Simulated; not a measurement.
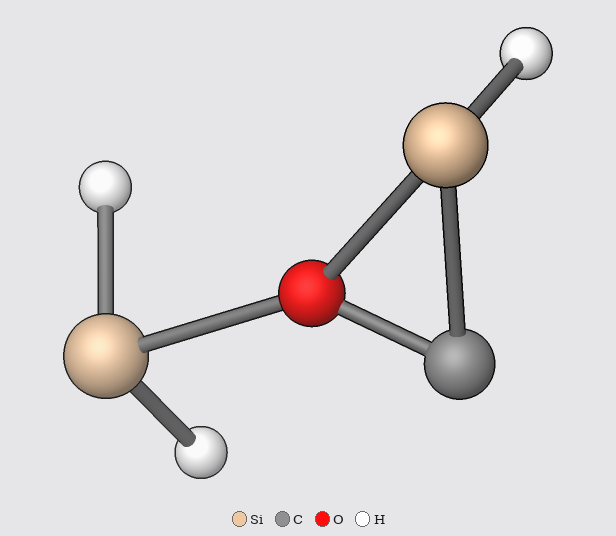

The picture shows a molecular structure as a ball-and-stick model. Every bond is drawn as one stick, whatever its order.

State: charge −1, singlet. Computed geometry: PBE0-D4/def2-TZVPD optimisation. No frequency run is at hand to confirm it as a minimum.

Describe the molecule.

Formula CH₃OSi₂⁻. This geometry has C1 symmetry. Coordination, clear cases only: 2 Si trigonal pyramidal.

The PBE0-D4/def2-TZVPD run behind this (7 atoms in its input) took 28 s of wall time on 2 threads of Arm Neoverse V2. The host was shared with other jobs. The program was a development build.
